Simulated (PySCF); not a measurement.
C6H14AlClO (SMILES CC[O+](CC1CC1)[AlH2-][Cl])

Input file:

```
{"job": {"kind": "nmr", "xc": "PBE0", "basis": "pcSseg-1"}, "charge": 0, "multiplicity": 1}
C     -2.619356     1.273937    -0.181598
C     -1.805800     0.332451     0.689843
O     -0.655666    -0.185887     0.033454
C      0.374585     0.775961    -0.193156
C      1.650271     0.075068    -0.569835
C      2.427506    -0.627978     0.505726
C      2.960176     0.632653    -0.097302
Al    -0.962261    -2.055723    -0.234959
Cl     0.479132    -3.015186    -1.316382
H     -2.854952     0.784277    -1.123518
H     -2.085486     2.199553    -0.384417
H     -3.547928     1.518662     0.326044
H     -2.396755    -0.554376     0.936503
H     -1.496608     0.824494     1.619580
H      0.521985     1.349391     0.732096
H      0.061762     1.462585    -0.989438
H      1.619909    -0.386360    -1.548204
H      2.041971    -0.591538     1.513578
H      2.900845    -1.563321     0.255792
H      3.806668     0.569326    -0.762572
H      2.944638     1.533814     0.497759
H     -2.330480    -1.904912    -0.985048
H     -1.038909    -2.419908     1.286132
```

Launched as:

```sh
OMP_NUM_THREADS=1 python probes_run.py task.json out
```

Geometry: GFN2-xTB.

All numbers below come from PySCF, PBE0/pcSseg-1, SCF density, gas phase, non-relativistic.

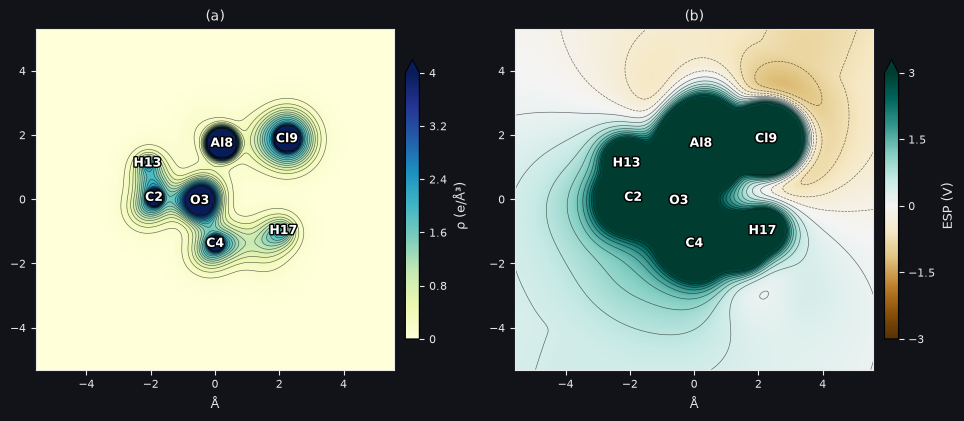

Figure 1. (a) electron density; (b) electrostatic potential on the plane of atoms O3, Al8 and Cl9.

Read the bonding off the picture.

- The plane passes through C, O, Al, Cl and H nuclei.
- C–O (1.42 Å): the density is about 2 e/Å³ at the midpoint, with its minimum of 1.7 e/Å³ about 0.5 Å from C.
- Al–O (1.91 Å): the density is about 0.48 e/Å³ at the midpoint.
- Al–Cl (2.04 Å): ρ is about 0.8 e/Å³ halfway.
- C–H (1.09 Å): ρ at the midpoint is about 2.1 e/Å³.
- In this plane, outside the dense part of the molecule, the potential is most negative (−1.3 V) near Cl9.

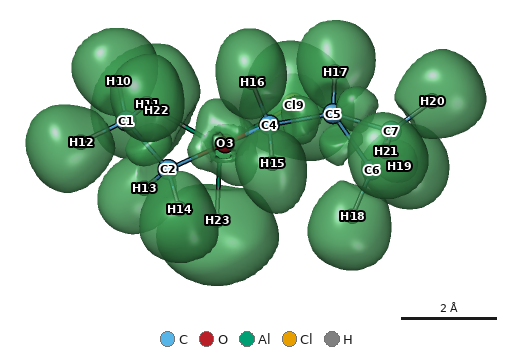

Figure 2. Isosurface of the ELF at 0.75 (green), seen from one side. Core shells and regions of very low density are left out.

Where are the electrons localised?

At this value the surface marks out five regions between bonded C–C atoms (shared pairs), 14 regions around hydrogen nuclei, one region on Cl in which the atom's valence shell and bonds are merged and one region on O in which the atom's valence shell and bonds are merged. Along the contacts the grid gives the following. C–O (1.42 Å): the ELF peaks at about 0.90 between the atoms; a polar covalent bond. C–C (1.50 Å): the ELF peaks at about 0.90 between the atoms: a shared electron pair.

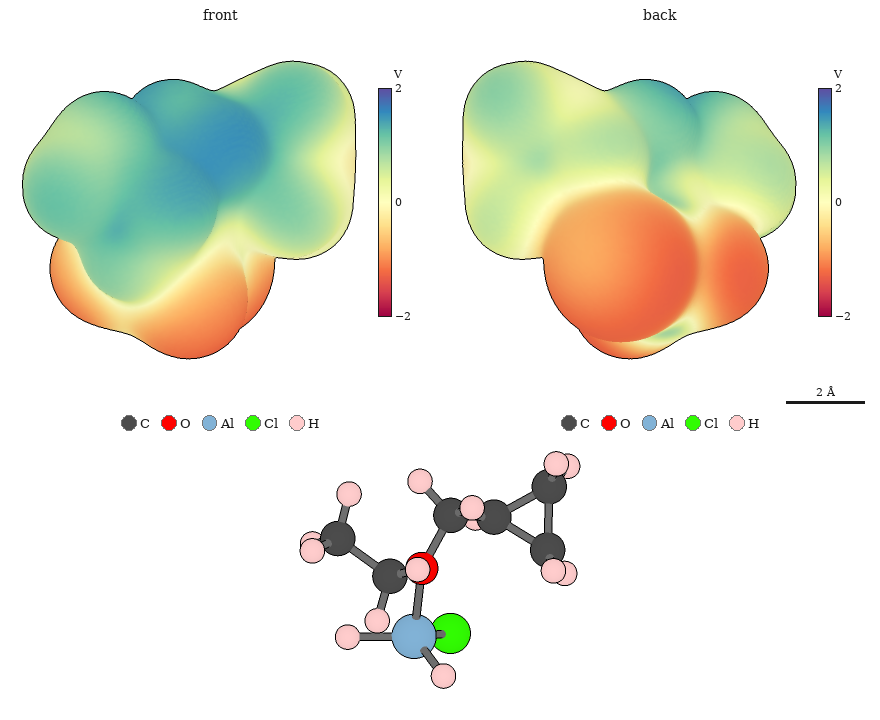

Figure 3. The electrostatic potential painted on the density surface at 0.002 e/bohr³, seen from the front and from behind; red is negative and blue positive. The bare structure is drawn below in the same view.

Which sites attract a positive test charge, and which a negative one?

A positive charge is drawn to the negative regions and a negative charge to the positive ones. The most negative region (about −1.3 V) lies over Cl9, H22 and H23, the most positive (about +1.5 V) over H14 and H15.

How polar is the molecule by this calculation?

Its dipole moment is 6.45 D.

Run time: the PBE0/pcSseg-1 NMR shielding run behind this (23 atoms in its input) took 1.9 min of wall time on one thread of Arm Neoverse V1, with a peak memory of 1 GiB. The host was shared, so the time is rough.
